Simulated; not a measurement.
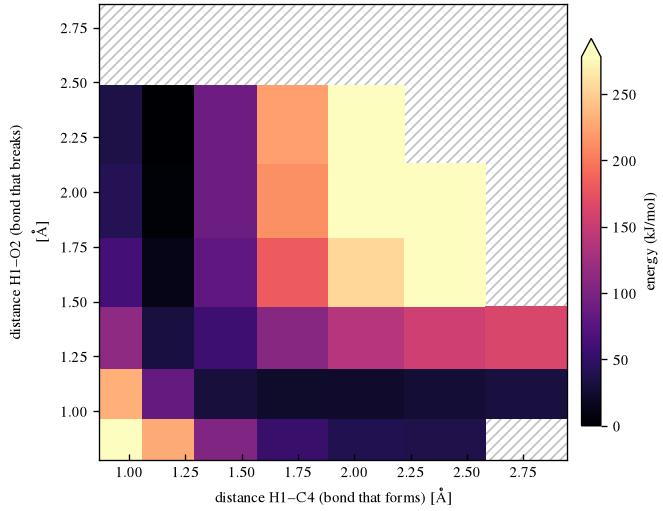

Energy landscape of the reacting system C₂H₇O (fragments CH₄O + CH₃ where the first distance is long, CH₄ + CH₃O where the second is long), spin multiplicity 2. First axis: distance H1–C4 (bond that forms). Second axis: distance H1–O2 (bond that breaks). Relaxed at each point: all other coordinates. The grid has 7 × 7 points. At 12 points there is no value. Points are written as (first, second). Energies are in kJ/mol, from the lowest grid point. All numbers below come from UKS r2SCAN-D4/def2-SVP.

The picture shows one coloured cell a grid point, one colour for all values above the top of the scale, hatched blanks where no value was computed. 

**Where are the lowest and the highest points?**

The lowest grid point is at (1.155 Å, 2.306 Å). Some other grid points that lie below all their computed neighbours, which need not make them true minima: (1.720 Å, 1.065 Å) (22 kJ/mol higher). The highest grid point, (0.963 Å, 0.873 Å), lies 458 kJ/mol above the lowest.

The input of one point:

```yaml
crystal:
  periodic: [false, false, false]
  atoms:
    - { symbol: H, position_ang: [-0.06716, -1.203193, -0.036337] }
    - { symbol: O, position_ang: [1.404458, 0.317938, -0.951835] }
    - { symbol: C, position_ang: [0.833822, 1.475061, -0.54251] }
    - { symbol: C, position_ang: [-0.963419, -1.475375, 0.63943] }
    - { symbol: H, position_ang: [-0.188036, 1.709907, -0.911605] }
    - { symbol: H, position_ang: [0.960243, 1.730432, 0.532145] }
    - { symbol: H, position_ang: [1.537022, 2.132272, -1.110092] }
    - { symbol: H, position_ang: [-1.822551, -1.477972, -0.044884] }
    - { symbol: H, position_ang: [-1.035036, -0.734279, 1.447234] }
    - { symbol: H, position_ang: [-0.659342, -2.474992, 0.978452] }
magnetization:
  spin_polarized: true
  initial_magnetization: 1
basis:
  gaussian: { orbitals: def2-SVP }
hamiltonian:
  xc: r2scan
  dispersion: d4
output:
  forces: true
relax:
  f_tol: 0.02
  max_steps: 50
  escape_saddle: false
  constraints: [{ distance: [0, 3] }, { distance: [0, 1] }]
```

Time for the 37 points that were run: 39 min on 1 thread of Arm Neoverse V2, on a shared host.
